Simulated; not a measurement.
# Quasiparticle gap of SnH2C (chair-type functionalised monolayer), part 2 of 2

Aim: the quasiparticle gap of SnH2C (chair-type functionalised monolayer), starting from HSE06.

HSE06, then G0W0 on it, plane waves, PAW. Known limits of the many-body steps: not at the basis limit; coarse mesh for a sheet; no spin-orbit coupling.

So far. Step 2 (The starting point: HSE06): The gap is direct, at Γ.

In doubt: masses and optical values from hybrid runs of this build are listed as unsure, which bears on the screening that GW takes from such a start.

**3. G0W0 on the 6×6×1 mesh**

Now the one-shot GW correction: screening in the RPA, then the self-energy of the levels asked for. This step takes PAW set soft_1 files.

This step: G0W0 on HSE06, plane waves, PAW; PAW set soft_1.

Input file input.yaml:

```yaml
crystal:
  lattice:
    - [3.6052135561, 0.0, 0.0]
    - [-1.8026067781, 3.1222065257, 0.0]
    - [0.0, 0.0, 30.2]
  atoms:
    - { symbol: C, position: [0.3333333333, 0.6666666667, 0.5214790811] }
    - { symbol: Sn, position: [0.6666666667, 0.3333333333, 0.4994250545] }
    - { symbol: H, position: [0.3333333333, 0.6666666667, 0.5579564169] }
    - { symbol: H, position: [0.6666666667, 0.3333333333, 0.4420435831] }
  periodic: [true, true, false]
kpoints:
  mp_grid: { grid: [6, 6, 1] }
hamiltonian:
  xc: hse06
  pseudopotentials: { kind: paw, paw: { folder: soft_1 } }
scf:
  occupations: { method: fixed }
gw:
  n_empty_bands: 306
  ecut_chi: 54.0
  qp_bands: [v2, c2]
  qp_kpoints: band_edges
  screening: { model: contour_deformation }
```

The run is started by

```sh
$ dft run input.yaml --threads 4 --pin off --max-ram 17510MiB --backend cpu --events-out ev --progress --plain --runs-dir out
```

Numbers of over 12 decimals in the logs are rounded to 6 here.

Log:

```text
[...]
Crystal: 4 atoms, lattice volume = 339.938 Å³
Basis set: ecut = 420 eV, 6557 PW (Γ)
Bands: 14, of which v1, the nominal top of the filled ones, is band 10 counted from 1 (9 counted from 0)
Symmetry: 6 space group operations
[...]
k-points: 7 of 36 (time reversal used)
[...]
SCF iter   6: F=-6305.630356 eV  HF=-6305.630276 eV  |F-HF|=7.99e-5  |Δ(HF+E_count)|=   1.70e-4  Δρ=2.80e-4  dr2=1.07e-4  ethr=1.97e-5  ⟨swp⟩=4.6  Hψ=280  notcnv=0  defer=4
SCF 1 stopped early in 6 iterations: F = -6305.630356 eV  dr2 = 1.07e-4
[...]
Frozen-core exchange: fock
SCF iter   1: F=—  HF=-6309.869778 eV  |F-HF|=—  |Δ(HF+E_count)|=         —  Δρ=2.22e-3  dr2=8.57e-3  ethr=5.37e-6  ⟨swp⟩=14.1  Hψ=643  notcnv=0
[...]
SCF iter   5: F=-6309.872120 eV  HF=-6309.872122 eV  |F-HF|=1.25e-6  |Δ(HF+E_count)|=   5.65e-5  Δρ=2.50e-5  dr2=2.31e-6  ethr=2.88e-8  ⟨swp⟩=6.1  Hψ=421  notcnv=0  defer=4
SCF 2 stopped early in 5 iterations: F = -6309.872120 eV  dr2 = 2.31e-6
[...]
hybrid outer 1: dexx = +5.621e-3 eV, tail = 2.11e-5 eV
[...]
Frozen-core exchange: fock
SCF iter   1: F=—  HF=-6309.872046 eV  |F-HF|=—  |Δ(HF+E_count)|=         —  Δρ=1.68e-5  dr2=9.45e-7  ethr=5.26e-7  ⟨swp⟩=3.9  Hψ=256  notcnv=0
[...]
SCF iter   3: F=-6309.872047 eV  HF=-6309.872047 eV  |F-HF|=4.22e-8  |Δ(HF+E_count)|=   4.22e-7  Δρ=3.62e-6  dr2=5.32e-8  ethr=1.22e-9  ⟨swp⟩=4.9  Hψ=322  notcnv=0  defer=3
SCF 3 converged in 3 iterations: F = -6309.872047 eV  dr2 = 5.32e-8
[...]
NSCF: frozen V_eff on 7 k-points
Exchange-term sweep: 0 of 7 (spin, k) points
Exchange-term sweep: 1 of 7 (spin, k) points
Exchange-term sweep: 2 of 7 (spin, k) points
Exchange-term sweep: 3 of 7 (spin, k) points
Exchange-term sweep: 4 of 7 (spin, k) points
Exchange-term sweep: 5 of 7 (spin, k) points
Exchange-term sweep: 6 of 7 (spin, k) points
Exchange-term sweep: 7 of 7 (spin, k) points
G₀W₀ screening: q 1/7
[... further progress lines ...]
[...]
Free energy (F): -6309.872046 eV
Frozen-core exchange: fock
[...]
Internal energy: -6309.872046 eV  (E = F + TS)
E sigma→0 (E₀):  -6309.872046 eV
Fermi energy:    -5.403575 eV
[...]
--- Band table (eV; the first three rows and the last of 7) ---
  k-point 0: bands = [... 6 lower, -12.8069, -8.0324, -5.4036, -5.4036, -2.3592, -0.9046]
  k-point 1: bands = [... 6 lower, -12.6501, -8.0565, -7.2117, -5.9151, -1.2817, -0.3578]
  k-point 2: bands = [... 6 lower, -12.5356, -9.5913, -7.9409, -6.7490, -1.0896, 0.4047]
  k-point 6: bands = [... 6 lower, -12.7117, -9.8021, -9.3428, -7.9351, 0.2883, 1.4298]
  the weakly bound empty levels are not read free of the cell's end (exact_exchange)
  guard bands above this table: 2 of the run's 14 bands. The solve was not asked for them (output.publish_guard_bands: true or output.eigenvalues: true publishes all)
--- G₀W₀: contour deformation, 6 samples at zero and on the imaginary axis and 2 off it, 36 q-points, 306 empty bands' worth ---
  eigenvalues of the whole cell's RPA ε∞ on this k-mesh (on a slab, of 1 + 4πα/V) = 1.1065, 1.6660, 1.6660; static W/v taken at q = 0 is 0.734154
  bands read: the sum over 316 bands ends inside a degenerate multiplet in 1 slot, whose members it reads at an even weight; the widest, k=0: bands 316 to 317 (counted from 1) at 1/2 each
  gw.qp_kpoints: band_edges: 4 of 7 stored k-points solved, in 1 pass; an edge of the gap read off the rows below is read off those points alone
    valence top: of the k-points left out ik 4 came nearest to being solved in a further pass, in band 10 (counted from 1, as in the quasiparticle table): it holds the edge there only if its correction is more favourable than any solved in that band by at least 1.652 eV; those differ by 0.123 eV
    conduction bottom: of the k-points left out ik 4 came nearest to being solved in a further pass, in band 12 (counted from 1, as in the quasiparticle table): it holds the edge there only if its correction is more favourable than any solved in that band by at least 2.285 eV; those differ by 0.579 eV
    ik  band        ε_KS         Σx   Σc(E_QP)       V_xc       Z   E_QP_lin       E_QP  E_QP is
     0     9     -5.4036   -17.8701     1.5167   -16.1829  0.7981    -5.5745    -5.5741  root
     0    10     -5.4036   -17.8701     1.5167   -16.1829  0.7981    -5.5745    -5.5741  root
     0    11     -2.3592    -7.5385    -2.5991   -10.9821  0.8347    -1.5046    -1.5147  root
     0    12     -0.9046    -1.8303    -1.1392    -3.2761  0.9148    -0.5972    -0.5981  root
     1     9     -7.2117   -17.1909     1.7910   -15.0434  0.7896    -7.5703    -7.5682  root
     1    10     -5.9151   -17.6574     1.6161   -15.8245  0.7960    -6.1325    -6.1318  root
     1    11     -1.2817    -5.0017    -2.2633    -7.9680  0.8524    -0.5718    -0.5787  root
     1    12     -0.3578    -3.5771    -1.5334    -5.6070  0.8913     0.1413     0.1386  root
     2     9     -7.9409   -16.6580     2.1407   -13.7307  0.7932    -8.7392    -8.7275  root
     2    10     -6.7490   -17.4231     1.8136   -15.3344  0.7911    -7.0252    -7.0240  root
     2    11     -1.0896    -6.6360    -2.8714   -10.3212  0.8330    -0.2655    -0.2757  root
     2    12      0.4047    -3.2375    -2.0356    -5.8791  0.8706     1.0157     1.0107  root
     3     9     -8.0192   -16.5461     2.1071   -13.6331  0.7926    -8.8376    -8.8251  root
     3    10     -7.1048   -17.3391     1.9021   -15.1439  0.7889    -7.3994    -7.3980  root
     3    11     -1.2560    -7.2292    -2.9390   -11.0096  0.8277    -0.4036    -0.4146  root
     3    12      0.3635    -5.4409    -2.8804    -9.2071  0.8359     1.2621     1.2492  root
```

It took 5.8 min on 4 threads of Arm Neoverse V1, shared host; peak memory 2.1 GiB.

Numbers from this step:

```yaml
bands_summed: 316
plane_waves_in_the_screening_matrix: 301
q_points_in_the_mesh: 36
g0w0_gap_on_the_mesh: 4.059 eV
k_of_the_valence_top: 0, 0, 0
k_of_the_conduction_bottom: 0, 0, 0
starting_gap_on_the_mesh: 3.044 eV
z_at_the_valence_top: 0.7981
z_at_the_conduction_bottom: 0.8347
least_direct_g0w0_gap_on_the_computed_points: 4.059 eV
```

The gap on the mesh goes from 3.04 eV to 4.06 eV, a correction of +1.02 eV. Between the two edge states, bare exchange in place of the xc potential would open the gap by 5.13 eV, and correlation takes back 4.12 eV.

Limits: finite bands, cutoff and mesh; coarse mesh for a sheet; no spin-orbit coupling. v1 is the top filled band, c1 the lowest empty one. Levels before and after the correction, in eV, zero at the valence-band top of each column:

|  | conduction bottom | valence top |
| --- | --- | --- |
| HSE06 | 3.04 | 0.00 |
| G0W0 | 4.06 | 0.00 |

|  | level | occupation | energy (eV) |
| --- | --- | --- | --- |
| HSE06 | Γ v2-v1 | 2 | 0.000 |
| HSE06 | Γ c1 | 0 | 3.044 |
| HSE06 | Γ c2 | 0 | 4.499 |
| G0W0 | Γ v2-v1 | 2 | 0.000 |
| G0W0 | Γ c1 | 0 | 4.059 |
| G0W0 | Γ c2 | 0 | 4.976 |

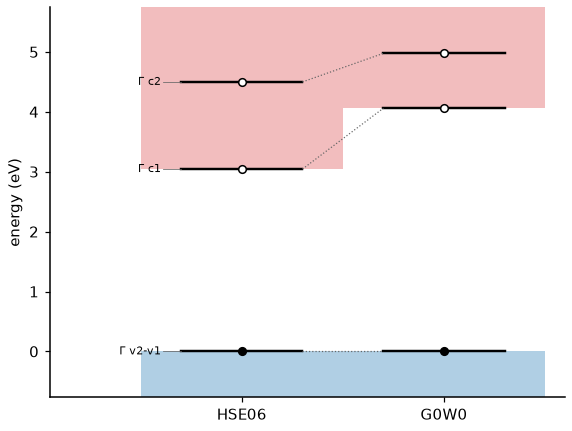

Levels before and after the correction. Shaded: valence and conduction bands. Filled marks are occupied levels, open marks empty ones.

The parts of the quasiparticle energy at the two band edges (eV; QP = start + Σx + Σc − Vxc):

| run | edge | start | Σx | Σc | Vxc | Z | QP |
| --- | --- | --- | --- | --- | --- | --- | --- |
| G0W0 | valence top | -5.40 | -17.87 | 1.52 | -16.18 | 0.80 | -5.57 |
| G0W0 | conduction bottom | -2.36 | -7.54 | -2.60 | -10.98 | 0.83 | -1.51 |

For a hybrid start, Vxc holds its share of exact exchange.

**4. Results**

```
HSE06 gap            : 3.04 eV, direct
G0W0 gap on the mesh : 4.06 eV, from k = Γ to k = Γ
GW settings          : 6×6×1 mesh, 306 empty bands, screening to 54 eV, PAW set soft_1 files
known limits         : not at the basis limit; coarse mesh for a sheet; no spin-orbit coupling
```

The correction moves the gap on the mesh from 3.04 eV to 4.06 eV (+1.02 eV): the valence edge shifts by −0.17 eV and the conduction edge by +0.84 eV on the run's own scale; in a sheet such absolute shifts are far from their band limit. Z is 0.80 and 0.83 at the edges, as usual for well-defined quasiparticles. The GW step took 5.8 min, about 4.7 times the 73 s of the HSE06 step. Bands and cutoff are finite, so the gap is not at the basis limit. The miss can reach some tenths of an eV and take either sign; the mesh is an error of its own. The mesh in the plane is coarse for a sheet; gap and any exciton binding can still move on denser ones. The many-body steps are scalar-relativistic: spin-orbit coupling is not in them.

[Paths, hosts, dates, memory and timing lines, banners, echoed tables and standing remarks are left out of the program output.]

[Logs are printed without paths, hosts, clocks, repeated set-up lines and the standing remarks that a program may print on its own settings, such as how far it seeks lower states.]

[Runs of the session that timed out or met a known fault of the program may be left out.]

[Cells called generated may have been cut or substituted from an entry of the Crystallography Open Database or the Materials Project.]

[Hosts, paths, dates, database ids (printed as entryN), source tags and the programs' standing remarks are cut or masked in the printed files.]
